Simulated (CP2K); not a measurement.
# C2H10BNSi (SMILES CBC(N)[SiH3]) at PM6

Aim: the energy difference between two shapes of C2H10BNSi at PM6, from 2 runs. 

The results are computed with CP2K 2026.2.

3 further runs of the same task are left out: 1 that didn't finish, 2 set aside as unsound or not needed.

## (1) The structure to begin with

The species is C2H10BNSi (15 atoms), meant as a singlet with charge 0. SMILES: `CBC(N)[SiH3]`. Geometry: a rough force-field guess. This is one conformer, not always the lowest.

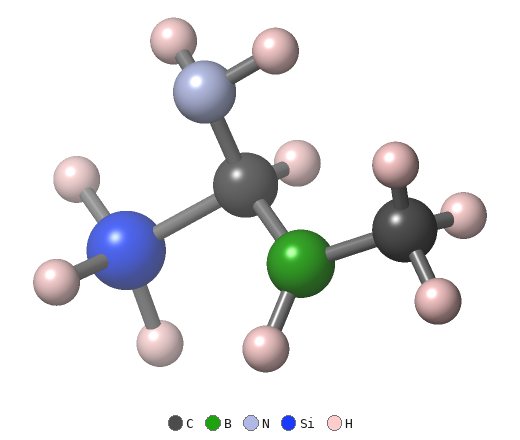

The structure, seen from a chosen angle (carbon dark grey, boron green, nitrogen light blue, silicon blue, hydrogen pink).

## (2) Energy and gradient at PM6

molecule.pdb reads:

```
HETATM    1 C    MOL A   1      -1.918   0.524   1.054  1.00  0.00           C
HETATM    2 B    MOL A   1      -0.547   0.811   0.378  1.00  0.00           B
HETATM    3 C    MOL A   1       0.184  -0.372  -0.392  1.00  0.00           C
HETATM    4 N    MOL A   1       0.650  -1.420   0.563  1.00  0.00           N
HETATM    5 Si   MOL A   1       1.767   0.293  -1.218  1.00  0.00          SI
HETATM    6 H    MOL A   1      -2.351   1.538   1.458  1.00  0.00           H
HETATM    7 H    MOL A   1      -1.850  -0.173   1.864  1.00  0.00           H
HETATM    8 H    MOL A   1      -2.636   0.210   0.269  1.00  0.00           H
HETATM    9 H    MOL A   1      -0.086   1.923   0.442  1.00  0.00           H
HETATM   10 H    MOL A   1      -0.447  -0.780  -1.146  1.00  0.00           H
HETATM   11 H    MOL A   1       1.062  -2.186   0.062  1.00  0.00           H
HETATM   12 H    MOL A   1      -0.285  -1.864   0.938  1.00  0.00           H
HETATM   13 H    MOL A   1       2.618   0.877  -0.193  1.00  0.00           H
HETATM   14 H    MOL A   1       2.422  -0.773  -1.904  1.00  0.00           H
HETATM   15 H    MOL A   1       1.394   1.344  -2.147  1.00  0.00           H
END
```

molecule.inp reads:

```
&GLOBAL
 PROJECT_NAME molecule
 RUN_TYPE ENERGY_FORCE
 PRINT_LEVEL MEDIUM
&END GLOBAL

&FORCE_EVAL
 METHOD Quickstep
 &DFT
  &QS
   METHOD PM6
   EPS_DEFAULT 1.0E-10
   &SE
    &COULOMB
     CUTOFF [angstrom] 50
     RC_RANGE [angstrom] 0
    &END COULOMB
    &EXCHANGE
     CUTOFF [angstrom] 50
     RC_RANGE [angstrom] 0
    &END EXCHANGE
   &END SE
  &END QS
  &POISSON
   PERIODIC NONE
   POISSON_SOLVER ANALYTIC
  &END POISSON
  &SCF
   SCF_GUESS ATOMIC
   EPS_SCF 1.0E-07
   MAX_SCF 80
   ADDED_MOS 4
   &DIAGONALIZATION
    ALGORITHM STANDARD
   &END DIAGONALIZATION
   &MIXING
    METHOD DIRECT_P_MIXING
    ALPHA 0.4
   &END MIXING
  &END SCF
  &PRINT
   &MOMENTS
    PERIODIC F
    REFERENCE COM
    MAX_MOMENT 1
   &END MOMENTS
   &MO ON
    ENERGIES T
    OCCUPATION_NUMBERS T
    NDIGITS 6
    &EACH
     QS_SCF 0
    &END EACH
    ADD_LAST NUMERIC
   &END MO
   &HIRSHFELD OFF
   &END HIRSHFELD
  &END PRINT
 &END DFT
 &SUBSYS
  &CELL
   ABC 13.3 12.1 12
   PERIODIC NONE
  &END CELL
  &TOPOLOGY
   COORD_FILE_NAME molecule.pdb
   COORD_FILE_FORMAT PDB
   CONN_FILE_FORMAT OFF
   &CENTER_COORDINATES
   &END CENTER_COORDINATES
  &END TOPOLOGY
 &END SUBSYS
 &PRINT
  &FORCES ON
  &END FORCES
 &END PRINT
&END FORCE_EVAL
```

On the command line:

```sh
OMP_NUM_THREADS=1 cp2k.psmp -i molecule.inp > molecule.out 2>&1
```

The log of the run:

```text
CP2K| version string:                                       CP2K version 2026.2
 CP2K| Input file name                                              molecule.inp

 GLOBAL| Basis set file name                                           BASIS_SET
 GLOBAL| Potential file name                                           POTENTIAL
 GLOBAL| Coordinate file name                                       molecule.pdb
 GLOBAL| Method name                                                        CP2K
 GLOBAL| Project name                                                   molecule
 GLOBAL| Run type                                                   ENERGY_FORCE
 GLOBAL| FFT library                                                       FFTW3
 GLOBAL| Diagonalization library                                       ScaLAPACK
 GLOBAL| Global print level                                               MEDIUM
 GLOBAL| Total number of message passing processes                             1
 GLOBAL| Number of threads for this process                                    1
 GLOBAL| CPU model name                          AMD EPYC 7R43 64-Core Processor

 CELL| Volume [angstrom^3]:                                          1931.160000
 CELL| Vector a [angstrom]:      13.300     0.000     0.000   |a| =    13.300000
 CELL| Vector b [angstrom]:       0.000    12.100     0.000   |b| =    12.100000
 CELL| Vector c [angstrom]:       0.000     0.000    12.000   |c| =    12.000000
 CELL| Angle (b,c), alpha [degree]:                                    90.000000
 CELL| Angle (a,c), beta  [degree]:                                    90.000000
 CELL| Angle (a,b), gamma [degree]:                                    90.000000
 CELL| Numerically orthorhombic:                                             YES
 CELL| Periodicity                                                          NONE

                                   2008 - 2015

 SEMIEMPIRICAL|                             Coulomb Integral cutoff/taper values
 SEMIEMPIRICAL| Cutoff [a.u.]                                             94.486
 SEMIEMPIRICAL| Taper  [a.u.]                                             94.486
 SEMIEMPIRICAL| Range  [a.u.]                                              0.000

 SEMIEMPIRICAL|                            Exchange Integral cutoff/taper values
 SEMIEMPIRICAL| Cutoff [a.u.]                                             94.486
 SEMIEMPIRICAL| Taper  [a.u.]                                             94.486
 SEMIEMPIRICAL| Range  [a.u.]                                              0.000

 ATOMIC KIND INFORMATION

  1. Atomic kind: C                                     Number of atoms:       2

     Orbital Basis Set                                             Carbon_STO-6G

       Number of orbital shell sets:                                           2
       Number of orbital shells:                                               2
       Number of primitive Cartesian functions:                               12
       Number of Cartesian basis functions:                                    4
       Number of spherical basis functions:                                    4
       Norm type:                                                              2

     AE Potential information for                                         Carbon
       Gaussian exponent of the core charge distribution:               3.373250
       Electronic configuration (s p d ...):                       2   2   0   0

  2. Atomic kind: B                                     Number of atoms:       1

     Orbital Basis Set                                              Boron_STO-6G

       Number of orbital shell sets:                                           2
       Number of orbital shells:                                               2
       Number of primitive Cartesian functions:                               12
       Number of Cartesian basis functions:                                    4
       Number of spherical basis functions:                                    4
       Norm type:                                                              2

     AE Potential information for                                          Boron
       Gaussian exponent of the core charge distribution:               2.974420
       Electronic configuration (s p d ...):                       2   1   0   0

  3. Atomic kind: N                                     Number of atoms:       1

     Orbital Basis Set                                           Nitrogen_STO-6G

       Number of orbital shell sets:                                           2
       Number of orbital shells:                                               2
       Number of primitive Cartesian functions:                               12
       Number of Cartesian basis functions:                                    4
       Number of spherical basis functions:                                    4
       Norm type:                                                              2

     AE Potential information for                                       Nitrogen
       Gaussian exponent of the core charge distribution:               3.555556
       Electronic configuration (s p d ...):                       2   3   0   0

  4. Atomic kind: SI                                    Number of atoms:       1

     Orbital Basis Set                                            Silicon_STO-6G

       Number of orbital shell sets:                                           3
       Number of orbital shells:                                               3
       Number of primitive Cartesian functions:                               18
       Number of Cartesian basis functions:                                   10
       Number of spherical basis functions:                                    9
       Norm type:                                                              2

     AE Potential information for                                        Silicon
       Gaussian exponent of the core charge distribution:               1.623245
       Electronic configuration (s p d ...):                       2   2   0   0

  5. Atomic kind: H                                     Number of atoms:      10

     Orbital Basis Set                                           Hydrogen_STO-6G

       Number of orbital shell sets:                                           1
       Number of orbital shells:                                               1
       Number of primitive Cartesian functions:                                6
       Number of Cartesian basis functions:                                    1
       Number of spherical basis functions:                                    1
       Norm type:                                                              2

     AE Potential information for                                       Hydrogen
       Gaussian exponent of the core charge distribution:              12.500000
       Electronic configuration (s p d ...):                       1   0   0   0

 MOLECULE KIND INFORMATION

 All atoms are their own molecule, skipping detailed information

 TOTAL NUMBERS AND MAXIMUM NUMBERS

  Total number of            - Atomic kinds:                                   5
                             - Atoms:                                         15
                             - Shell sets:                                    21
                             - Shells:                                        21
                             - Primitive Cartesian functions:                126
                             - Cartesian basis functions:                     36
                             - Spherical basis functions:                     35

  Maximum angular momentum of the orbital basis functions:                     2

 MODULE QUICKSTEP: ATOMIC COORDINATES IN ANGSTROM

   Atom Kind Element         X             Y             Z       Z(eff)     Mass
      1    1 C     6      4.741000      6.705500      7.195500   4.0000  12.0107
      2    2 B     5      6.112000      6.992500      6.519500   3.0000  10.8110
      3    1 C     6      6.843000      5.809500      5.749500   4.0000  12.0107
[... 11 lines of this table left out ...]
     15    5 H     1      8.053000      7.525500      3.994500   1.0000   1.0079

 SCF PARAMETERS         Density guess:                                    ATOMIC
                        --------------------------------------------------------
                        max_scf:                                              80
                        max_scf_history:                                       0
                        max_diis:                                              4
                        --------------------------------------------------------
                        eps_scf:                                        1.00E-07
                        eps_scf_history:                                0.00E+00
                        eps_diis:                                       1.00E-01
                        eps_eigval:                                     1.00E-05
                        --------------------------------------------------------
                        level_shift [a.u.]:                             0.000000
                        added MOs                                         4    0
                        --------------------------------------------------------
                        Mixing method:                           DIRECT_P_MIXING
                        --------------------------------------------------------
                        No outer SCF

 PW_GRID| Information for grid number                                          1
 PW_GRID| Cutoff [a.u.]                                                      1.0
 PW_GRID| spherical cutoff:                                                   NO
 PW_GRID|   Bounds   1             -6       5                Points:          12
 PW_GRID|   Bounds   2             -6       5                Points:          12
 PW_GRID|   Bounds   3             -6       5                Points:          12
 PW_GRID| Volume element (a.u.^3)   7.542         Volume (a.u.^3)     13032.1138
 PW_GRID| Grid span                                                    FULLSPACE

 POISSON| Solver                                                        ANALYTIC
 POISSON| Periodicity                                                       NONE

 Extrapolation method: initial_guess

 Number of electrons:                                                         30
 Number of occupied orbitals:                                                 15
 Number of molecular orbitals:                                                19

 Number of orbital functions:                                                 35
 Number of independent orbital functions:                                     35

 SCF WAVEFUNCTION OPTIMIZATION

  Step     Update method      Time    Convergence         Total energy    Change
  ------------------------------------------------------------------------------
     1 P_Mix/Diag. 0.40E+00    0.0     0.76960078       -16.9067210412 -1.69E+01
     2 P_Mix/Diag. 0.40E+00    0.0     0.47297570       -19.6287071064 -2.72E+00
     3 P_Mix/Diag. 0.40E+00    0.0     0.28723665       -21.6550352845 -2.03E+00
     4 P_Mix/Diag. 0.40E+00    0.0     0.17351381       -23.0166883735 -1.36E+00
     5 P_Mix/Diag. 0.40E+00    0.0     0.10439541       -23.8881575691 -8.71E-01
     6 P_Mix/Diag. 0.40E+00    0.0     0.06254424       -24.4317125879 -5.44E-01
     7 DIIS/Diag.  0.44E-02    0.0     0.08258978       -24.7659136341 -3.34E-01
     8 DIIS/Diag.  0.97E-03    0.0     0.00913195       -25.2831994664 -5.17E-01
     9 DIIS/Diag.  0.16E-02    0.0     0.02431275       -25.2831740681  2.54E-05
    10 DIIS/Diag.  0.48E-02    0.0     0.02126188       -25.2827526653  4.21E-04
    11 DIIS/Diag.  0.22E-02    0.0     0.01085509       -25.2830488574 -2.96E-04
    12 DIIS/Diag.  0.29E-03    0.0     0.00188619       -25.2832122491 -1.63E-04
    13 DIIS/Diag.  0.80E-04    0.0     0.00034882       -25.2832149373 -2.69E-06
    14 DIIS/Diag.  0.35E-04    0.0     0.00015619       -25.2832152164 -2.79E-07
    15 DIIS/Diag.  0.80E-05    0.0     0.00003693       -25.2832152608 -4.44E-08
    16 DIIS/Diag.  0.28E-05    0.0     0.00000838       -25.2832152628 -2.00E-09
    17 DIIS/Diag.  0.14E-05    0.0     0.00000716       -25.2832152629 -1.22E-10
    18 DIIS/Diag.  0.19E-06    0.0     0.00000062       -25.2832152630 -4.35E-11
    19 DIIS/Diag.  0.11E-06    0.0     0.00000057       -25.2832152630 -1.60E-12
    20 DIIS/Diag.  0.60E-07    0.0     0.00000013       -25.2832152630 -5.68E-13
    21 DIIS/Diag.  0.63E-07    0.0     0.00000019       -25.2832152630  4.26E-14
    22 DIIS/Diag.  0.63E-07    0.0     0.00000017       -25.2832152630  7.11E-15
    23 DIIS/Diag.  0.44E-07    0.0     0.00000010       -25.2832152630 -1.14E-13

  *** SCF run converged in    23 steps ***

  Core-core repulsion energy [eV]:                           2098.50874238346341
  Core Hamiltonian energy [eV]:                             -1068.00607232004950
  Two-electron integral energy [eV]:                        -3436.98789142363057
  Electronic energy [eV]:                                   -2786.50001803186478

  Total energy [eV]:                                         -687.99127564840126

  Atomic reference energy [eV]:                               688.68856892938174
  Heat of formation [kcal/mol]:                                16.07996633292734

 MO| EIGENVALUES AND OCCUPATION NUMBERS
 MO|
 MO|  Index      Eigenvalue [a.u.]        Eigenvalue [eV]             Occupation
 MO|      1              -1.117438             -30.407048               2.000000
 MO|      2              -0.893679             -24.318238               2.000000
 MO|      3              -0.828203             -22.536563               2.000000
[... 15 lines of this table left out ...]
 MO|     19               0.048139               1.309917               0.000000
 MO| Sum:                                                              30.000000
 MO| E(Fermi):           -0.340062 a.u.         -9.253562 eV
 MO| Band gap:            0.357680 a.u.          9.732955 eV

 POPULATION ANALYSIS

  # Atom   Element   Kind        Atomic population                    Net charge
       1      C         1                 4.631719                     -0.631719
       3      C         1                 4.481638                     -0.481638
       2      B         2                 2.723509                      0.276491
[... 11 lines of this table left out ...]
      15      H         5                 1.012905                     -0.012905
 # Total charge                          30.000000                      0.000000

 SE_DIPOLE| Dipole type                                             non-periodic
 SE_DIPOLE| Moment [a.u.]           0.67875080       0.28265329       0.50324564
 SE_DIPOLE| Moment [Debye]          1.72521228       0.71843294       1.27912270
 SE_DIPOLE| Derivative [a.u.]       0.00000000       0.00000000       0.00000000

 ENERGY| Total FORCE_EVAL ( QS ) energy [hartree]            -25.283215262962052

 FORCES| Atomic forces [hartree/bohr]
 FORCES|   Atom     x               y               z               |f|
 FORCES|      1 -2.62078870E-02  4.07732485E-02 -1.22445038E-03   4.84851566E-02
 FORCES|      2  6.06270622E-03  9.77180378E-03  6.22368952E-03   1.30758888E-02
 FORCES|      3  3.40511551E-02  6.18091536E-03 -9.01230238E-04   3.46193168E-02
[... 12 lines of this table left out ...]
 FORCES| Sum    -1.38777878E-17  1.67921232E-15  9.02056208E-17
 FORCES| Total atomic force                                       1.68169072E-15

 MEMORY| Estimated peak process memory [MiB]                                 187

 -------------------------------------------------------------------------------
 ----                             MULTIGRID INFO                            ----
 -------------------------------------------------------------------------------
 total grid count     :          3660              cutoff [a.u.]            1.00

 -------------------------------------------------------------------------------
 -                                                                             -
 -                                T I M I N G                                  -
 -                                                                             -
 -------------------------------------------------------------------------------
 SUBROUTINE                       CALLS  ASD         SELF TIME        TOTAL TIME
                                MAXIMUM       AVERAGE  MAXIMUM  AVERAGE  MAXIMUM
 CP2K                                 1  1.0    0.010    0.010    0.181    0.181
 qs_forces                            1  2.0    0.000    0.000    0.149    0.149
 qs_energies                          1  3.0    0.000    0.000    0.140    0.140
 scf_env_do_scf                       1  4.0    0.000    0.000    0.133    0.133
 scf_env_do_scf_inner_loop           23  5.0    0.004    0.004    0.133    0.133
 qs_scf_new_mos                      23  6.0    0.001    0.001    0.094    0.094
 calculate_dm_sparse                 23  7.0    0.000    0.000    0.048    0.048
 cp_dbcsr_plus_fm_fm_t               23  8.0    0.001    0.001    0.047    0.047
 dbcsr_multiply_generic              23  9.0    0.002    0.002    0.036    0.036
 rebuild_ks_matrix                   24  6.9    0.000    0.000    0.032    0.032
 build_se_fock_matrix                24  7.9    0.001    0.001    0.032    0.032
 qs_ks_update_qs_env                 23  6.0    0.000    0.000    0.029    0.029
 build_fock_matrix_coulomb           24  8.9    0.010    0.010    0.021    0.021
 make_m2s                            46 10.0    0.001    0.001    0.018    0.018
 eigensolver_simple                  23  7.0    0.002    0.002    0.018    0.018
 -------------------------------------------------------------------------------

 -------------------------------------------------------------------------------
```

Run time: 1.8 s. Hardware: 1 thread of AMD EPYC 7R43 (Zen 3), shared host; peak memory 0.18 GiB.

(Part 1 of 2 ends here.)
